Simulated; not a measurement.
# Sc2CrC3: from a guess to a relaxed structure

Where does this trial cell of Sc2CrC3 go when cell and atoms are let free?

Method: DFT PBE, scalar-relativistic, plane waves, PAW.

## (1) The structure to begin with

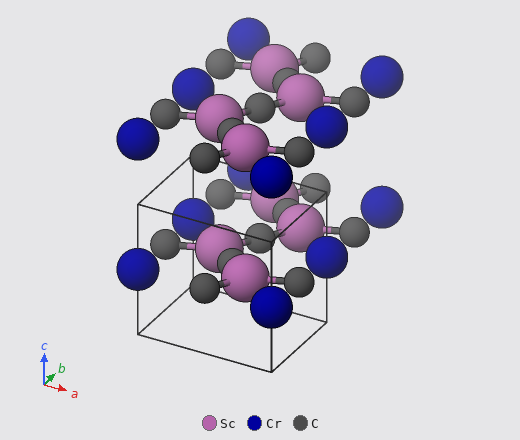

The starting structure, seen slightly off an axis (scandium pink, chromium blue, carbon dark grey). 1×2×2 cells are drawn. Atoms on the faces are drawn again on the opposite ones.

As a file:

```xyz
6
Lattice="5.2559 0.0000 0.0000 -2.6279 4.5517 0.0000 0.0000 0.0000 3.6605" Properties=species:S:1:pos:R:3 pbc="T T T"
Sc    0.0000    3.0345    1.8302
Sc    2.6279    1.5172    1.8302
Cr    0.0000    0.0000    1.8302
C     2.6279    0.0000    1.8302
C    -1.3140    2.2759    1.8302
C     1.3140    2.2759    1.8302
```

Recipe of the guess: random cell by space group and Wyckoff sites (P6/mmm, No. 191). Lengths come from tabulated atomic sizes and are only a guess.

## (2) Probe: one point on a coarse mesh

The input, input.yaml:

```yaml
crystal:
  lattice:
    - [5.25589543, 0.0, 0.0]
    - [-2.62794771, 4.55173896, 0.0]
    - [0.0, 0.0, 3.66049221]
  atoms:
    - { symbol: Sc, position: [0.33333333, 0.66666667, 0.5] }
    - { symbol: Sc, position: [0.66666667, 0.33333333, 0.5] }
    - { symbol: Cr, position: [0.0, 0.0, 0.5], spin: 3.0 }
    - { symbol: C, position: [0.5, 0.0, 0.5] }
    - { symbol: C, position: [0.0, 0.5, 0.5] }
    - { symbol: C, position: [0.5, 0.5, 0.5] }
basis:
  ecutwfc: 420
kpoints:
  mp_grid: { grid: [6, 6, 6] }
hamiltonian:
  xc: pbe
scf:
  occupations: { method: gaussian, width: 0.1 }
  lower_state_search: "off"
output:
  forces: true
  stress: true
  eigenvalues: true
  populations: true
magnetization:
  spin_polarized: true
```

Started as:

```
dft run input.yaml --threads 1 --pin off --max-ram 2560MiB --backend cpu --events-out ev --progress --plain --runs-dir out
```

Output, shortened:

```text
Warning: RAYON_NUM_THREADS=1 ignored (pool sized by the plan → 1); use --threads N
[...]
Pseudopotentials: kind: paw
Pseudopotential: Sc, paw, valence charge 11, recommended cutoff 420 eV (normal), Sc.paw
Pseudopotential: Cr, paw, valence charge 14, recommended cutoff 420 eV (normal), Cr.paw
Pseudopotential: C, paw, valence charge 4, recommended cutoff 420 eV (normal), C.paw
Functional definition: PBE
[...]
Crystal: 6 atoms, lattice volume = 87.572 Å³
Basis set: ecut = 420 eV, 1711 PW (Γ), exchange–correlation on 72×72×50 points (8 copies of the dense FFT grid, shifted against one another)
Bands: 32, of which v1, the nominal top of the filled ones, is band 24 counted from 1 (23 counted from 0)
Symmetry: 24 space group operations
[...]
  atom   3  Cr     0.00000000    -0.00000000     0.00000000
  atom   4  C     -0.00000000    -0.00000000     0.00000000
  atom   5  C     -0.00000000     0.00000000     0.00000000
  atom   6  C      0.00000000    -0.00000000     0.00000000
[...]
--- Stress (GPa, compression-positive) ---
      119.367495      -0.000000       0.000000
        0.000000     119.367495       0.000000
        0.000000       0.000000       3.117143
  P = ⅓ Tr σ = 80.6174 GPa (806.174 kbar)
--- Band table (eV; the first three rows and the last of 56) ---
[...]
--- Löwdin populations: 6 sites ---
  site symbol       q [e]    m [muB]
     0     Sc     10.9618    -0.0562
     1     Sc     10.9618    -0.0562
     2     Cr     13.1544     4.2668
     3      C      4.2598    -0.0886
     4      C      4.2598    -0.0886
     5      C      4.2598    -0.0886
  spilling = 0.002970 (of n_electrons = 48.000000)
```

Wall time 33 s (1 thread of AMD EPYC (Zen 3), shared host); peak memory 0.46 GiB.

Per atom:

| atom | moment in the atom's sphere (μB) | Löwdin electrons |
| --- | --- | --- |
| Sc1 | -0.02 | 10.96 |
| Sc2 | -0.02 | 10.96 |
| Cr3 | 3.71 | 13.15 |
| C4 | -0.05 | 4.26 |
| C5 | -0.05 | 4.26 |
| C6 | -0.05 | 4.26 |

The probe gives pressure 80.6 GPa, largest force 0.00 eV/Å, gap on this mesh none (metal). A cheap, loose relaxation comes first.

## (3) A loose first relaxation

input.yaml: that of step 2 with these lines changed.

```diff
@@ -28 +28,6 @@
   spin_polarized: true
+relax:
+  adjacent_minimum: "off"
+  f_tol: 0.04
+  max_steps: 70
+  cell: { stress_tol: 0.4 }
```

Started as:

```
dft run input.yaml --threads 1 --pin off --max-ram 2560MiB --backend cpu --events-out ev --progress --plain --runs-dir out
```

Output:

```text
Warning: RAYON_NUM_THREADS=1 ignored (pool sized by the plan → 1); use --threads N
Engine: dft, x86_64-unknown-linux-gnu
[... 5 set-up lines as earlier in the session ...]
  parameter kappa = 0.804
  parameter beta = 0.06672455060314922
  exchange = pbe_x(kappa = kappa, mu = beta*pi^2/3)
  correlation = pbe_c(beta = beta)
Crystal: 6 atoms, lattice volume = 87.572 Å³
Basis set: ecut = 420 eV, 1711 PW (Γ), exchange–correlation on 72×72×50 points (8 copies of the dense FFT grid, shifted against one another)
Bands: 32, of which v1, the nominal top of the filled ones, is band 24 counted from 1 (23 counted from 0)
[... 1 set-up line as earlier in the session ...]
Space group: P6/mmm (ITA 191), of the structure as read, at distance tolerance 4.4e-5 Å
Magnetic group: BNS 191.233 (UNI 1463), of the structure as read, at distance tolerance 4.4e-5 Å
k-points: 28 of 216
Non-local potential: Sc, projectors of the file, l = 0: 3, l = 1: 2, l = 2: 3, l = 3: 1
Non-local potential: Cr, projectors of the file, l = 0: 3, l = 1: 2, l = 2: 3, l = 3: 1
Non-local potential: C, projectors of the file, l = 0: 2, l = 1: 2, l = 2: 1
PAW form: soft (Blöchl's): semilocal exchange-correlation on the pseudo side does not see the compensation charge
PAW one-centre angular grid: Sc, 590 points (default); XC on 64 Gauss nodes
PAW one-centre angular grid: Cr, 590 points (default); XC on 64 Gauss nodes
PAW one-centre angular grid: C, 110 points (default); XC on 64 Gauss nodes
Initial density: superposition of atomic densities (chi_scale 0.1, normalization cell, long waves kept (reshape's long-wave potential 0.00 eV rms))
Starting moments: Σ|m| = 3 μB on 1 of 6 sites
Initial wavefunctions: pseudopotential atomic-orbital guess
Functional: x = pbe(κ = 0.804, μ = 0.2195149727645171), c = pbe(β = 0.06672455060314922)
SCF iter   1: F=—  HF=-8411.692361 eV  |F-HF|=—  |Δ(HF+E_count)|=         —  Δρ=2.69e-1 (↑2.69e-1 ↓1.44e-1)  dr2=2.65e2  dr2_m=6.02e0  M=0.022 μB ∫|m|=0.113 μB  β_m=0.30  ethr=3.10e-3  ⟨swp⟩=5.5  Hψ=6982  notcnv=0
preconditioner: auto → Kerker (q_TF=auto, 2.468 Å⁻¹)  [metal: Δε(μ)=0.014 eV  Ē_g=9.650 eV  σ=0.100 eV  W_gap=0.08  n_scr=26 (ndim 8)  ℏωp=19.4 eV  f_vac=0.000  D(μ)=0.70/eV (n_scr^D=0)]
spin=Collinear: Kerker preconditioning applied to the charge; magnetization (m = ρ↑ − ρ↓) channel mixes plain (no charge-response kernel on spin).
SCF iter   2: F=—  HF=-8376.081249 eV  |F-HF|=—  |Δ(HF+E_count)|=    3.56e1  Δρ=1.11e-1 (↑1.11e-1 ↓4.59e-2)  dr2=1.52e1  dr2_m=2.84e0  M=4.122 μB ∫|m|=4.325 μB  β_m=0.30  ethr=3.10e-3  ⟨swp⟩=4.4  Hψ=5046  notcnv=0  defer=149
SCF iter   3: F=—  HF=-8373.259396 eV  |F-HF|=—  |Δ(HF+E_count)|=    2.82e0  Δρ=4.54e-2 (↑4.54e-2 ↓3.69e-2)  dr2=1.02e1  dr2_m=4.39e-1  M=4.008 μB ∫|m|=4.129 μB  β_m=0.30  ethr=3.10e-3  ⟨swp⟩=3.8  Hψ=4266  notcnv=0  defer=103
SCF iter   4: F=—  HF=-8370.909103 eV  |F-HF|=—  |Δ(HF+E_count)|=    2.35e0  Δρ=4.32e-2 (↑4.32e-2 ↓2.04e-2)  dr2=1.47e0  dr2_m=6.04e-1  M=3.937 μB ∫|m|=4.527 μB  β_m=0.30  ethr=3.10e-3  ⟨swp⟩=4.0  Hψ=3959  notcnv=0  defer=98
SCF iter   5: F=—  HF=-8370.887714 eV  |F-HF|=—  |Δ(HF+E_count)|=   2.14e-2  Δρ=1.82e-2 (↑1.12e-2 ↓1.82e-2)  dr2=5.57e-1  dr2_m=6.22e-2  M=3.860 μB ∫|m|=4.246 μB  β_m=0.30  ethr=3.06e-3  ⟨swp⟩=2.8  Hψ=2788  notcnv=0  defer=115
SCF iter   6: F=—  HF=-8370.855766 eV  |F-HF|=—  |Δ(HF+E_count)|=   3.19e-2  Δρ=1.74e-2 (↑1.74e-2 ↓1.27e-2)  dr2=9.22e-2  dr2_m=1.71e-1  M=3.896 μB ∫|m|=4.549 μB  β_m=0.30  ethr=1.16e-3  ⟨swp⟩=3.1  Hψ=3518  notcnv=0  defer=116
SCF iter   7: F=—  HF=-8370.888704 eV  |F-HF|=—  |Δ(HF+E_count)|=   3.29e-2  Δρ=1.07e-2 (↑1.07e-2 ↓9.88e-3)  dr2=3.48e-2  dr2_m=7.70e-2  M=3.890 μB ∫|m|=4.565 μB  β_m=0.30  ethr=1.92e-4  ⟨swp⟩=2.1  Hψ=2184  notcnv=0  defer=117
Mixer restart at iter 7: flushing history
spin-set hold released at iteration 7 (the charge has settled, or the pull on large starting moments outlasts its swing): the magnetisation degrees of freedom join the quasi-Newton model from the next iteration; the mixer history was flushed
SCF iter   8: F=—  HF=-8370.911771 eV  |F-HF|=—  |Δ(HF+E_count)|=   2.31e-2  Δρ=7.74e-3 (↑5.13e-3 ↓7.74e-3)  dr2=2.07e-2  dr2_m=2.78e-2  M=3.887 μB ∫|m|=4.553 μB  β_m=0.52  ethr=7.25e-5  ⟨swp⟩=2.2  Hψ=2095  notcnv=0  defer=117
SCF iter   9: F=—  HF=-8370.946646 eV  |F-HF|=—  |Δ(HF+E_count)|=   3.49e-2  Δρ=8.13e-3 (↑8.13e-3 ↓2.62e-3)  dr2=5.44e-2  dr2_m=2.13e-2  M=3.906 μB ∫|m|=4.685 μB  β_m=0.49  ethr=4.32e-5  ⟨swp⟩=2.2  Hψ=2981  notcnv=0  defer=117
SCF iter  10: F=—  HF=-8370.950009 eV  |F-HF|=—  |Δ(HF+E_count)|=   3.36e-3  Δρ=1.33e-3 (↑1.33e-3 ↓5.64e-4)  dr2=3.61e-3  dr2_m=3.81e-4  M=3.904 μB ∫|m|=4.679 μB  β_m=0.74  ethr=4.32e-5  ⟨swp⟩=2.5  Hψ=2732  notcnv=0  defer=118
SCF iter  11: F=—  HF=-8370.951680 eV  |F-HF|=—  |Δ(HF+E_count)|=   1.67e-3  Δρ=4.17e-4 (↑4.17e-4 ↓2.54e-4)  dr2=5.51e-4  dr2_m=3.40e-5  M=3.903 μB ∫|m|=4.679 μB  β_m=0.87  ethr=7.51e-6  ⟨swp⟩=2.1  Hψ=2283  notcnv=0  defer=114
SCF iter  12: F=—  HF=-8370.951967 eV  |F-HF|=—  |Δ(HF+E_count)|=   2.87e-4  Δρ=6.09e-4 (↑6.09e-4 ↓9.33e-5)  dr2=4.70e-4  dr2_m=6.96e-5  M=3.902 μB ∫|m|=4.679 μB  β_m=0.94  ethr=1.15e-6  ⟨swp⟩=2.0  Hψ=2251  notcnv=0  defer=112
SCF iter  13: F=—  HF=-8370.951955 eV  |F-HF|=—  |Δ(HF+E_count)|=   1.26e-5  Δρ=1.16e-4 (↑1.16e-4 ↓2.54e-5)  dr2=2.72e-5  dr2_m=2.00e-6  M=3.903 μB ∫|m|=4.683 μB  β_m=0.97  ethr=9.79e-7  ⟨swp⟩=2.0  Hψ=1843  notcnv=0  defer=112
SCF iter  14: F=—  HF=-8370.951901 eV  |F-HF|=—  |Δ(HF+E_count)|=   5.41e-5  Δρ=2.44e-5 (↑2.44e-5 ↓1.01e-5)  dr2=6.72e-7  dr2_m=1.03e-7  M=3.904 μB ∫|m|=4.684 μB  β_m=0.98  ethr=5.68e-8  ⟨swp⟩=1.8  Hψ=1942  notcnv=0  defer=112
iter 15 did not close the SCF: its close was put off until two iterations running show no level that it waits for move by more than its bar (scf_convergence_deferred on its scf_iter line)
SCF iter  15: F=-8370.951901 eV  HF=-8370.951901 eV  |F-HF|=2.57e-8  |Δ(HF+E_count)|=   9.55e-8  Δρ=4.26e-6 (↑4.26e-6 ↓3.59e-6)  dr2=4.99e-8  dr2_m=6.94e-10  M=3.904 μB ∫|m|=4.683 μB  β_m=0.92  ethr=2.08e-10  ⟨swp⟩=10.1  Hψ=9576  notcnv=0
iter 16 did not close the SCF: its close was put off until two iterations running show no level that it waits for move by more than its bar (scf_convergence_deferred on its scf_iter line)
SCF iter  16: F=-8370.951901 eV  HF=-8370.951901 eV  |F-HF|=1.91e-10  |Δ(HF+E_count)|=   2.41e-9  Δρ=1.41e-6 (↑1.41e-6 ↓1.40e-6)  dr2=8.15e-9  dr2_m=2.85e-10  M=3.904 μB ∫|m|=4.683 μB  β_m=0.87  ethr=1.04e-10  ⟨swp⟩=2.1  Hψ=6101  notcnv=0
SCF iter  17: F=-8370.951901 eV  HF=-8370.951901 eV  |F-HF|=6.28e-9  |Δ(HF+E_count)|=   3.36e-9  Δρ=2.14e-6 (↑2.14e-6 ↓5.85e-7)  dr2=8.86e-9  dr2_m=7.22e-10  M=3.904 μB ∫|m|=4.683 μB  ethr=1.70e-11  ⟨swp⟩=1.7  Hψ=4877  notcnv=0
SCF 1 converged in 17 iterations: F = -8370.951901 eV  dr2 = 8.86e-9
relax step   1: F+E_penalty+E_count = -8370.95190069 eV  Δ(F+E_penalty+E_count) = +0.000e0 eV  max|allowed force component| = 1.480e-16 eV/Å  Δτ_max = 0.0000 Å  P = +80.617 GPa  Ω = 87.572 Å³  (17 SCF iters, dr2 threshold 1.00e-7 eV, accepted)
[... from here on, the SCF cycles and remarks between the steps are left out ...]
relax step   2: F+E_penalty+E_count = -8376.38810296 eV  Δ(F+E_penalty+E_count) = -5.436e0 eV  max|allowed force component| = 3.331e-16 eV/Å  Δτ_max = 0.0000 Å  P = +55.745 GPa  Ω = 96.631 Å³  energy of the carried Pulay correction = -1.130e-2 eV  (11 SCF iters, dr2 threshold 6.00e-7 eV, accepted)
relax step   3: F+E_penalty+E_count = -8380.31200716 eV  Δ(F+E_penalty+E_count) = -3.924e0 eV  max|allowed force component| = 1.480e-16 eV/Å  Δτ_max = 0.0000 Å  P = +37.750 GPa  Ω = 106.121 Å³  energy of the carried Pulay correction = -2.190e-2 eV  (11 SCF iters, dr2 threshold 6.00e-7 eV, accepted)
relax step   4: F+E_penalty+E_count = -8383.00031807 eV  Δ(F+E_penalty+E_count) = -2.688e0 eV  max|allowed force component| = 1.850e-16 eV/Å  Δτ_max = 0.0000 Å  P = +23.810 GPa  Ω = 116.006 Å³  energy of the carried Pulay correction = -3.178e-2 eV  (13 SCF iters, dr2 threshold 6.00e-7 eV, accepted)
relax step   5: F+E_penalty+E_count = -8384.69432257 eV  Δ(F+E_penalty+E_count) = -1.694e0 eV  max|allowed force component| = 1.604e-16 eV/Å  Δτ_max = 0.0000 Å  P = +13.016 GPa  Ω = 126.166 Å³  energy of the carried Pulay correction = -4.083e-2 eV  (11 SCF iters, dr2 threshold 6.00e-7 eV, accepted)
relax step   6: F+E_penalty+E_count = -8385.58308161 eV  Δ(F+E_penalty+E_count) = -8.888e-1 eV  max|allowed force component| = 6.168e-18 eV/Å  Δτ_max = 0.0000 Å  P = +4.747 GPa  Ω = 135.264 Å³  energy of the carried Pulay correction = -4.773e-2 eV  (16 SCF iters, dr2 threshold 6.00e-7 eV, accepted)
relax step   7: F+E_penalty+E_count = -8385.90698544 eV  Δ(F+E_penalty+E_count) = -3.239e-1 eV  max|allowed force component| = 4.934e-17 eV/Å  Δτ_max = 0.0000 Å  P = -0.017 GPa  Ω = 135.762 Å³  energy of the carried Pulay correction = -4.617e-2 eV  (12 SCF iters, dr2 threshold 6.00e-7 eV, accepted)
relax step   8: F+E_penalty+E_count = -8386.03233020 eV  Δ(F+E_penalty+E_count) = -1.253e-1 eV  max|allowed force component| = 3.932e-17 eV/Å  Δτ_max = 0.0000 Å  P = +0.242 GPa  Ω = 130.800 Å³  energy of the carried Pulay correction = -4.042e-2 eV  (11 SCF iters, dr2 threshold 6.00e-7 eV, accepted)
relax step   9: F+E_penalty+E_count = -8386.09510160 eV  Δ(F+E_penalty+E_count) = -6.277e-2 eV  max|allowed force component| = 4.086e-17 eV/Å  Δτ_max = 0.0000 Å  P = -1.057 GPa  Ω = 126.219 Å³  energy of the carried Pulay correction = -3.479e-2 eV  (10 SCF iters, dr2 threshold 6.00e-7 eV, accepted)
relax step  10: F+E_penalty+E_count = -8386.10061096 eV  Δ(F+E_penalty+E_count) = -5.509e-3 eV  max|allowed force component| = 5.551e-17 eV/Å  Δτ_max = 0.0000 Å  P = -0.062 GPa  Ω = 124.859 Å³  energy of the carried Pulay correction = -3.350e-2 eV  (7 SCF iters, dr2 threshold 6.00e-7 eV, accepted)
relax step  11: F+E_penalty+E_count = -8387.31429924 eV  Δ(F+E_penalty+E_count) = -1.214e0 eV  max|allowed force component| = 5.397e-17 eV/Å  Δτ_max = 0.0000 Å  P = +8.926 GPa  Ω = 124.859 Å³  stress off target by 1.29e1 GPa  SCF on the basis re-selected at this cell (its energy is not comparable with the rows above)  (12 SCF iters)
relax step  12: F+E_penalty+E_count = -8387.84277517 eV  Δ(F+E_penalty+E_count) = -5.285e-1 eV  max|allowed force component| = 1.118e-17 eV/Å  Δτ_max = 0.0000 Å  P = +4.534 GPa  Ω = 131.227 Å³  energy of the carried Pulay correction = -7.112e-3 eV  (10 SCF iters, dr2 threshold 6.00e-7 eV, accepted)
relax step  13: F+E_penalty+E_count = -8388.07280643 eV  Δ(F+E_penalty+E_count) = -2.300e-1 eV  max|allowed force component| = 3.951e-18 eV/Å  Δτ_max = 0.0000 Å  P = +0.449 GPa  Ω = 133.192 Å³  energy of the carried Pulay correction = -1.072e-2 eV  (13 SCF iters, dr2 threshold 6.00e-7 eV, accepted)
relax step  14: F+E_penalty+E_count = -8388.07316580 eV  Δ(F+E_penalty+E_count) = -3.594e-4 eV  max|allowed force component| = 5.011e-18 eV/Å  Δτ_max = 0.0000 Å  P = +0.119 GPa  Ω = 134.532 Å³  energy of the carried Pulay correction = -1.257e-2 eV  (10 SCF iters, dr2 threshold 6.00e-7 eV, accepted)
relax step  15: F+E_penalty+E_count = -8388.09830685 eV  Δ(F+E_penalty+E_count) = -2.514e-2 eV  max|allowed force component| = 5.011e-18 eV/Å  Δτ_max = 0.0000 Å  P = +0.237 GPa  Ω = 134.532 Å³  stress off target by 3.36e-1 GPa  SCF on the basis re-selected at this cell (its energy is not comparable with the rows above)  (8 SCF iters)
basis re-selected at this cell: Δ(F+E_penalty+E_count) = -2.514e-2 eV, ΔP = +0.118 GPa vs the last step (what re-selecting the basis moved, of the pressure what is left beyond the Pulay correction that the steps carried, after the strain that the cell walked since its last selection, with what the two solves' SCF thresholds leave and, on support functions, any second-order correction that the steps lacked; it is no measure of the basis error at this ecutwfc). The dense FFT grid was sized anew with the basis: this SCF ran on 50×50×20 points, the steps before it on 48×48×24, so part of this shift can come from that change (see relax.cell in the input reference). This SCF's stress stands 3.36e-1 GPa from its target on what of the cell is left free (relax.cell.stress_tol is 4.00e-1 GPa) and its largest allowed force component is 5.01e-18 eV/Å (relax.f_tol is 4.00e-2 eV/Å): within both
SCF converged after 8 iterations
Magnetization: 3.8617 μB (25.9309 up, 22.0691 down)
Absolute magnetization: 6.0688 μB (∫|ρ↑−ρ↓|, with the PAW one-centre terms)
Spin contamination: 1.0316 ħ² per cell (⟨S²⟩ above its minimum at these occupations)
Per-site moments (μB) at R_I (Å): [(-0.056752790185455974, 0.868880211434777), (-0.05675279018545591, 0.868880211434777), (4.314718583051201, 1.2035505931256283), (-0.1568586051979715, 0.868880211434777), (-0.15685860519797193, 0.868880211434777), (-0.1568586051979716, 0.868880211434777)]
Free energy (F): -8388.098307 eV
Harris-Foulkes:  -8388.098307 eV  (|F-HF|=2.27e-10)
Internal energy: -8388.077462 eV  (E = F + TS)
E sigma→0 (E₀):  -8388.087884 eV
Entropy (-TS):   -0.020845 eV (-3.474 meV/atom)
Fermi energy:    4.487261 eV
--- Per-component energies (eV) ---
  E_band       = -759.094257
  E_kinetic    = 1107.797252
  E_local      = -4702.349245  (includes V_loc(G=0)·N_el)
  E_nonlocal   = 340.525285
  E_hartree    = 1796.862994
  E_xc         = -480.421595
  E_vxc        = -598.468624  (∫ρ·V_xc dr)
  E_paw        = -3409.099813  (= ΣΔE_a)
  E_vpaw       = -500.326374  (= ΣTr[D̂ρ^β])
  E_aug_tail   = 0.000396  (compensation charges beyond the density's cutoff)
  E_ewald      = -3041.392736
  E_smearing   = -0.020845  (= −TS)
  E_closure    = -0.000000  (closes the sum)
  Σ components = -8388.098307   (vs F -8388.098307, Δ=0.00e0)
--- Forces (eV/Å), atoms counted from 1 ---
  atom   1  Sc     0.00000000    -0.00000000     0.00000000
  atom   2  Sc    -0.00000000     0.00000000     0.00000000
  atom   3  Cr     0.00000000    -0.00000000     0.00000000
  atom   4  C      0.00000000     0.00000000     0.00000000
  atom   5  C     -0.00000000     0.00000000     0.00000000
  atom   6  C      0.00000000    -0.00000000     0.00000000
  max |Σ_I F_I| component: 1.16e-18 eV/Å
--- Stress (GPa, compression-positive) ---
        0.336135       0.000000       0.000000
       -0.000000       0.336135       0.000000
        0.000000       0.000000       0.037793
  P = ⅓ Tr σ = 0.2367 GPa (2.367 kbar)
--- Band table (eV; the first three rows and the last of 56) ---
  k-point 0 ↑: bands = ["-67.7807", "-43.6815", "-43.6809", "-39.2036", "-39.1566", "-39.1566", "-22.4378", "-22.4350", "-22.2652", "-22.2652", "-22.2430", "-22.2430", "-4.6829", "-3.7975", "-3.7975", "1.4619", "2.2157", "2.7553", "2.7553", "3.6493", "3.6493", "3.6718", "3.9161", "3.9161", "4.1908", "4.1908", "4.9023", "5.0496", "5.4437", "6.4332", "6.4332", "7.4098"]
[... 3 lines left out ...]
--- Relaxed structure (13 steps of the walk, 13 accepted, 2 SCFs on fresh bases) ---
  F+E_penalty+E_count = -8388.09830685 eV   max|allowed force component| = 5.011e-18 eV/Å   (the final SCF, on the basis selected at the relaxed cell)
  cell:  # Å, volume = 134.5316 Å³
    - [7.296701439496836, -4.007644872079048e-9, 0.0]
    - [-3.648350716277695, 6.319128812438564, 0.0]
    - [0.0, 0.0, 2.9176984075772805]
  atoms:
    - { symbol: Sc, position: [0.33333333333333337, 0.6666666666666667, 0.5000000000000001] }
    - { symbol: Sc, position: [0.6666666666666667, 0.33333333333333337, 0.5000000000000001] }
    - { symbol: Cr, position: [-8.06984065050527e-35, -2.3929029205980524e-35, 0.5000000000000001] }
    - { symbol: C, position: [0.5000000000000001, 0.0, 0.5000000000000001] }
    - { symbol: C, position: [0.0, 0.5000000000000001, 0.5000000000000001] }
    - { symbol: C, position: [0.5000000000000001, 0.5, 0.5000000000000001] }
--- Löwdin populations: 6 sites ---
  site symbol       q [e]    m [muB]
     0     Sc     10.2092    -0.1486
     1     Sc     10.2092    -0.1486
     2     Cr     13.5288     4.9871
     3      C      4.6235    -0.2862
     4      C      4.6235    -0.2862
     5      C      4.6235    -0.2862
  spilling = 0.003800 (of n_electrons = 48.000000)
```

It took 6.6 min on 1 thread of AMD EPYC (Zen 3), shared host; peak memory 0.58 GiB.

Relaxation path:

```
step  E - E(step 1) (eV/cell)  largest force component (eV/Å)  pressure (GPa)  volume (Å³)
   1                   0.0000                          0.0000           80.62        87.57
   2                  -5.4362                          0.0000           55.75        96.63
   3                  -9.3601                          0.0000           37.75       106.12
   4                 -12.0484                          0.0000           23.81       116.01
   5                 -13.7424                          0.0000           13.02       126.17
   6                 -14.6312                          0.0000            4.75       135.26
   7                 -14.9551                          0.0000           -0.02       135.76
   8                 -15.0804                          0.0000            0.24       130.80
   9                 -15.1432                          0.0000           -1.06       126.22
  10                 -15.1487                          0.0000           -0.06       124.86
  11                 -16.3624                          0.0000            8.93       124.86
  12                 -16.8909                          0.0000            4.53       131.23
  13                 -17.1209                          0.0000            0.45       133.19
  14                 -17.1213                          0.0000            0.12       134.53
  15                 -17.1464                          0.0000            0.24       134.53
```

Step 1 is the start. Steps 11, 15 each repeat the geometry before them on a plane-wave basis chosen anew, so the energy can jump there without any move.

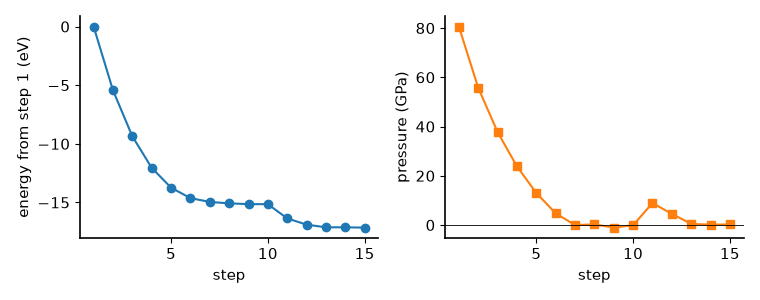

Energy and pressure along the relaxation.

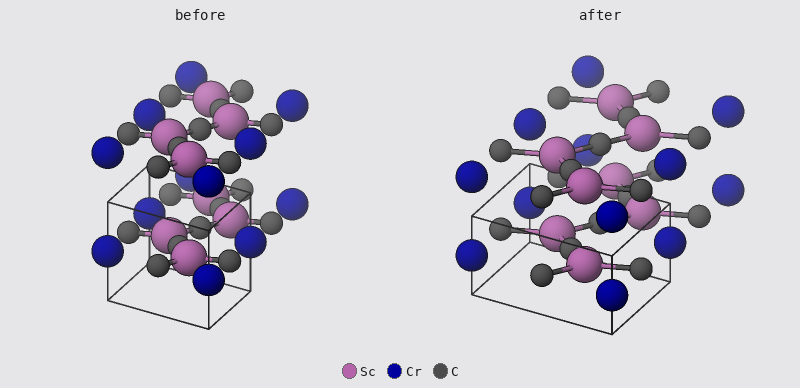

Before and after, at one scale.

|  | before | after | change |
| --- | --- | --- | --- |
| a (Å) | 5.256 | 7.297 | +38.8 % |
| b (Å) | 5.256 | 7.297 | +38.8 % |
| c (Å) | 3.660 | 2.918 | -20.3 % |
| volume (Å³/atom) | 14.60 | 22.42 | +53.6 % |
| shortest distance (Å) | 1.517 | 2.106 | +38.8 % |
| space group (0.01 Å) | P6/mmm | P6/mmm | same |

Forces and stress were held to the start's 24 operations: a distortion of lower symmetry was not tested.

By site:

| atom | moment in the atom's sphere (μB) | Löwdin electrons |
| --- | --- | --- |
| Sc1 | -0.06 | 10.21 |
| Sc2 | -0.06 | 10.21 |
| Cr3 | 4.31 | 13.53 |
| C4 | -0.16 | 4.62 |
| C5 | -0.16 | 4.62 |
| C6 | -0.16 | 4.62 |

The Löwdin counts miss 0.18 of the 48 electrons, which the atomic orbitals do not span, so they are no charges.

(Part 1 of 3 ends here.)
